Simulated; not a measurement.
# SnO2 monolayer (2H): a soft mode frozen in, part 3 of 3

Wanted: the energy along a soft mode of SnO2 monolayer (2H) and the structure at the end.

DFT PBE, scalar-relativistic, plane waves, PAW.

So far. Step 5 (Energy along the mode, all amplitudes (two of the runs …): The lowest of the steps tried is at 0.08 Å, 0.477 meV/atom below the parent; the bottom of the well need not coincide with a step. Step 7 (The new phase in its own primitive cell): The largest force component left is 0.074 meV/Å, within the tolerances set.

## 8. Modes of the new phase, k-mesh 9×9×1

A relaxed structure may still be a saddle point, so its zone-centre modes are computed. The response to a homogeneous field gives the Born charges and the dielectric tensor, and its change with displacement the Raman tensors.

Input file input.yaml:

```yaml
crystal:
  lattice:
    - [3.2275184225, 0.0, 0.0]
    - [-1.6137592113, 2.7951129451, 0.0]
    - [0.0, 0.0, 28.7]
  atoms:
    - { symbol: Sn, position: [0.2222222222, 0.4444444444, 0.3484320557] }
    - { symbol: O, position: [0.8888888889, 0.7777777778, 0.3836822369] }
    - { symbol: O, position: [0.5555555556, 0.1111111111, 0.3131818745] }
  periodic: [true, true, false]
kpoints:
  mp_grid: { grid: [9, 9, 1] }
hamiltonian:
  xc: pbe
scf:
  occupations: { method: fixed }
output:
  eigenvalues: true
phonons:
  method: dfpt
  dielectric: true
  raman: true
```

On the command line:

```console
$ dft run input.yaml --threads 4 --pin off --max-ram 14336MiB --backend cpu --events-out ev --progress --plain --runs-dir out
```

Numbers of over 12 decimals in the logs are rounded to 6 here.

The program printed:

```text
Warning: phonons.dielectric: true without phonons.rigid_motions: the static dielectric tensor ε⁰ will be withheld (ε∞, Z* and the rows of modes are given); for a crystal or a slab, whose only rigid motions are the translations, set phonons.rigid_motions: translations
[...]
Crystal: 3 atoms, lattice volume = 258.911 Å³
Basis set: ecut = 420 eV, 5159 PW (Γ), exchange–correlation on 48×48×384 points (8 copies of the dense FFT grid, shifted against one another)
Bands: 17, of which v1, the nominal top of the filled ones, is band 13 counted from 1 (12 counted from 0)
Symmetry: 12 space group operations
k-points: 25 of 81 (irreducible under 2 space group operations, time reversal used)
[...]
SCF iter   1: F=—  HF=-7158.521325 eV  |F-HF|=—  |Δ(HF+E_count)|=         —  Δρ=1.23e-3  dr2=2.54e-3  ethr=1.77e-3  ⟨swp⟩=6.8  Hψ=2555  notcnv=0  defer=50
[...]
SCF iter   8: F=-7158.521395 eV  HF=-7158.521395 eV  |F-HF|=9.28e-11  |Δ(HF+E_count)|=   1.21e-9  Δρ=1.50e-7  dr2=4.15e-11  ethr=1.00e-12  ⟨swp⟩=26.2  Hψ=5713  notcnv=0
SCF 1 converged in 8 iterations: F = -7158.521395 eV  dr2 = 4.15e-11
[...]
NSCF: frozen V_eff on 2 k-points
DFPT response loops at Γ: preconditioner auto → none (the input reference at scf.mixing.eps_inf says where Resta's filter doesn't serve); β = 0.50; Broyden in place of MSR1
── the response to a field inside a basis, on 16×16×2 k-points: an SCF that follows is theirs, and a resumed run solves both again ──
Bands: 14, of which v1, the nominal top of the filled ones, is band 13 counted from 1 (12 counted from 0)
k-points: 136 of 512 (irreducible under 2 space group operations, time reversal used)
[...]
Eigensolver: Dense (136 Hₖ)
SCF iter   1: F=—  HF=-7158.522255 eV  |F-HF|=—  |Δ(HF+E_count)|=         —  Δρ=1.81e-4  dr2=1.54e-5  ethr=1.00e-1
[...]
SCF iter   6: F=-7158.522263 eV  HF=-7158.522263 eV  |F-HF|=6.37e-12  |Δ(HF+E_count)|=  9.28e-10  Δρ=7.09e-8  dr2=9.75e-12  ethr=5.23e-12
SCF 1 converged in 6 iterations: F = -7158.522263 eV  dr2 = 9.75e-12
[...]
SCF converged after 8 iterations
Free energy (F): -7158.521395 eV
[...]
Internal energy: -7158.521395 eV  (E = F + TS)
E sigma→0 (E₀):  -7158.521395 eV
Fermi energy:    -8.325071 eV
[...]
--- Band table (eV; the first three rows and the last of 25) ---
  k-point 0: bands = [... 9 lower, -9.4747, -9.0394, -9.0394, -8.8763, -5.7052, -2.5648, -0.2262, -0.2143]
  k-point 1: bands = [... 9 lower, -9.7827, -9.3360, -8.9032, -8.6202, -5.1253, -2.1444, -0.0464, 0.0318]
  k-point 2: bands = [... 9 lower, -10.3251, -9.5486, -8.7764, -8.4937, -4.0118, -1.3623, 0.3653, 0.7675]
  k-point 24: bands = [... 9 lower, -11.1781, -9.9302, -8.8529, -8.3251, -2.6601, 0.2770, 0.6899, 2.4769]
--- Phonons (Γ-DFPT): 6 representative perturbations + reference, on 25 of 81 k-points (Σ response iterations 27) ---
  ASR residual: 3.378e-4 → 0.000e0 eV/Å²; symmetrization residual: 2.711e-5 eV/Å²
[...]
ASR residual per site (eV/Å²): 3.38e-4 1.44e-4 1.43e-4
  Γ frequencies (cm⁻¹): 0.00 0.00 0.00 379.78 379.78 429.56 429.56 474.34 524.24
  ε∞ (high-frequency dielectric tensor):
        1.582557     0.000000     0.000000
        0.000000     1.582557    -0.000000
        0.000000    -0.000000     1.104337
  α∞ (the layer's polarisability for a field applied outside it; Å, Gaussian; ε∞ is over the cell's 28.700 Å):
        1.330486     0.000000     0.000000
        0.000000     1.330486    -0.000000
        0.000000    -0.000000     0.238293
  ε⁰ (static dielectric tensor): not given — the deck does not say what the cell's rigid motions are, and on a molecule in a box or a wire the rigid rotations would enter the sum over the modes at Γ. For a crystal or a slab, whose only rigid motions are the translations, set phonons.rigid_motions: translations.
  Born effective charges Z* (e; rows j = field, columns β = displacement):
    site 0:
         4.53243    0.00000    0.00000
         0.00000    4.53243   -0.00000
         0.00000    0.00000    0.73394
    site 1:
        -2.26621   -0.00000   -0.00000
        -0.00000   -2.26621    0.00000
        -0.00000   -0.00000   -0.36697
    site 2:
        -2.26621   -0.00000    0.00000
        -0.00000   -2.26621    0.00000
        -0.00000   -0.00000   -0.36697
  Z* charge neutrality: 2.199e-3 e pre-enforcement
  solved inside a basis spanned on kpoints, on 16×16×2 k-points: ε∞ is read to err by 3.0e-3, Z* by 1.8e-2 e (field_mesh: kpoints solves on kpoints); Z* is corrected for what the basis lacks
  Raman tensors (in the event stream and the table raman_tensors.tsv): an entry may err by 7.5e-3 Å², one of the second-order susceptibility by 6.9e-21 pm/V (basis, points and sum rule); their sum over the sites missed zero by 1.480e-16 Å² ahead of its enforcement
  optical modes at Γ without the LO–TO term, one row a degenerate level:
      ω (cm⁻¹)  modes    IR ((D/Å)²/amu)  static Raman (Å⁴/amu)  depolarisation
        379.78      2            37.6080                 0.0000               —
        429.56      2             0.0000                 4.8590           0.750
        474.34      1             0.0000                93.7831           0.096
        524.24      1             0.4931                 0.0000               —
```

It took 5.5 min on 4 threads of Arm Neoverse V1, shared host; peak memory 2.3 GiB.

This step gave:

```
sum-rule residual before enforcement                    : 3.38e-4 eV/Å²
miss of the charge sum rule                             : 0.002199 e
estimated error of the dielectric tensor                : 0.002953
estimated error of the Born charges                     : 0.01784 e
point group                                             : -3m
highest optical mode at the zone centre (no LO-TO term) : 524.2 cm⁻¹
lowest optical zone-centre mode                         : 379.8 cm⁻¹
largest Born charge (third of the trace)                : 3.266 e
```

Without the LO-TO term. Patterns of degenerate modes are one choice out of their space. The modes at Γ (shares of kinetic energy by element, %):

```csv
mode,frequency (cm⁻¹),symmetry,Sn %,O %
1,0.0,acoustic,79,21
2,0.0,acoustic,79,21
3,0.0,acoustic,79,21
4,379.8,Eu,21,79
5,379.8,Eu,21,79
6,429.6,Eg,0,100
7,429.6,Eg,0,100
8,474.3,A1g,0,100
9,524.2,A2u,21,79
```

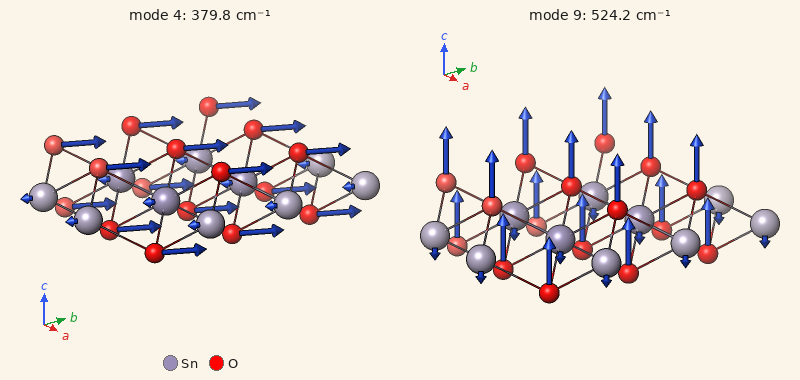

Displacement patterns of modes 4 and 9 at Γ; arrows are exaggerated. 2×2×1 cells are drawn. Some periodic images of atoms are drawn too.

High-frequency dielectric tensor, averaged over the cell of height 28.7 Å or as lengthened by the program, vacuum included. Tensor:

```
       x      y      z
x  1.583      0      0
y      0  1.583      0
z      0      0  1.104
```

Born charge (rows field, columns displacement) (e), principal values of the symmetric part by kind of site:

| atom | atoms with these values | low | middle | high | mean |
| --- | --- | --- | --- | --- | --- |
| Sn1 | 1 | 0.73 | 4.53 | 4.53 | 3.27 |
| O2 | 2 | -2.27 | -2.27 | -0.37 | -1.63 |

In full for O2:

```
-2.27  0.00  0.00
 0.00 -2.27  0.00
 0.00  0.00 -0.37
```

Transverse modes. Lines of the infrared spectrum (strongest = 100):

```csv
position (cm⁻¹),label,relative intensity
380,Eu,100
430,Eg,0.0
474,A1g,0.0
524,A2u,1.3
```

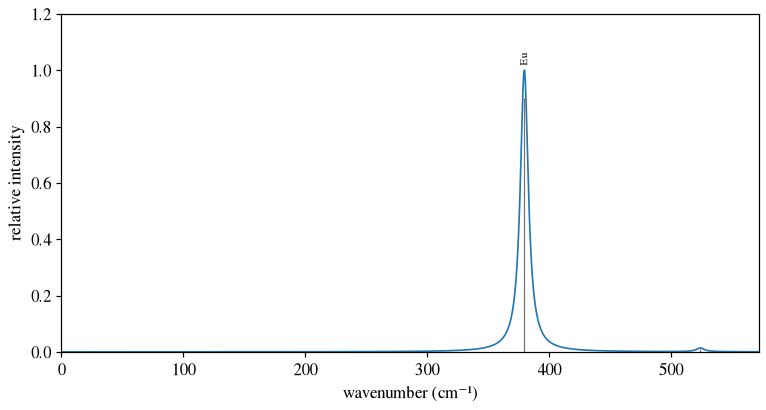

The infrared spectrum, broadened with Lorentzians of width 8 cm⁻¹; bars mark the lines.

Activity x (w_L - w)^4 (n + 1)/w, 532 nm, 300 K. Lines of the Raman spectrum (strongest = 100):

| position (cm⁻¹) | label | relative intensity |
| --- | --- | --- |
| 380 | Eu | 0.0 |
| 430 | Eg | 5.9 |
| 474 | A1g | 100 |
| 524 | A2u | 0.0 |

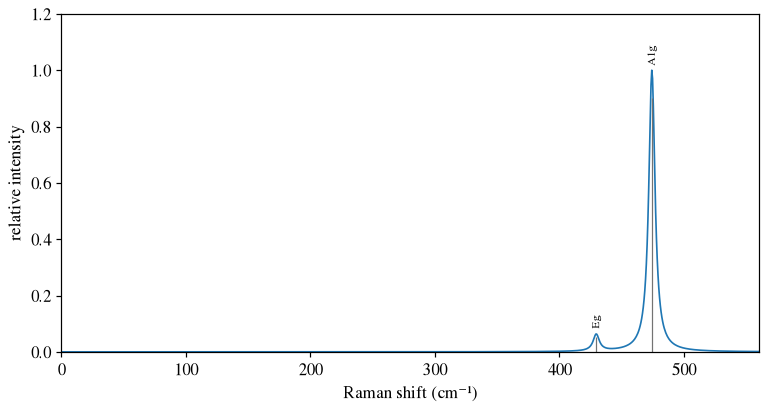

The Raman spectrum, broadened with Lorentzians of width 6 cm⁻¹; bars mark the lines.

Before it was imposed, the acoustic sum rule was missed by 3.4e-4 eV/Å² and the charge sum rule by 0.0022 e. Small misses are needed for a sound result but don't prove that mesh and cutoff are converged. The lowest optical mode is real, 380 cm⁻¹.

## 9. Outcome

| Quantity | Value |
| --- | --- |
| unstable mode of the parent | q = (0, 0, 0), 75i cm⁻¹ |
| depth at the lowest point sampled | 0.477 meV/atom |
| largest atomic shift at that point | 0.08 Å |
| space group reached (within 0.01 Å) | P-3m1 |
| energy gained over the parent (first relaxation, on the mesh of the frozen mode) | 487 meV/atom |
| area per atom, phase reached | 3.01 Å² |
| gap on the k-mesh, phase reached | 2.62 eV |
| lowest optical zone-centre mode, phase reached | 380 cm⁻¹ |
| highest optical mode at the zone centre (no LO-TO term), phase reached | 524 cm⁻¹ |

Along this mode the structure falls into P-3m1, 487 meV/atom below the parent. At the parent's cell the well is 0.477 meV/atom deep on the steps tried, with its lowest point at a shift of 0.08 Å. Relaxing atoms and cell changes the gain by +486.48 meV/atom against the lowest step (energies at zero smearing). Most of the total comes from this relaxation. The new phase has no imaginary mode at the zone centre of its cell; other wavevectors were not checked. How so shallow a well moves with the k mesh was not tested. Of the 3 patterns followed to their end from this parent, this one reaches the lowest energy. Each path keeps the symmetry of its pattern, so a lower phase may lie along a pattern not tried. In a sheet or slab the interpolated bending branch near Γ is rough, since the rotational sum rule isn't imposed. Dielectric tensors refer to the cell with its vacuum. Spin-orbit coupling is left out, which can matter for the heavy elements here. The starting cell was built on a prototype and not taken from a measurement.

[Logs are printed without paths, hosts, clocks, repeated set-up lines and the standing remarks that a program may print on its own settings, such as how far it seeks lower states.]

[Hosts, paths, dates, database ids (printed as entryN), source tags and the programs' standing remarks are cut or masked in the printed files.]
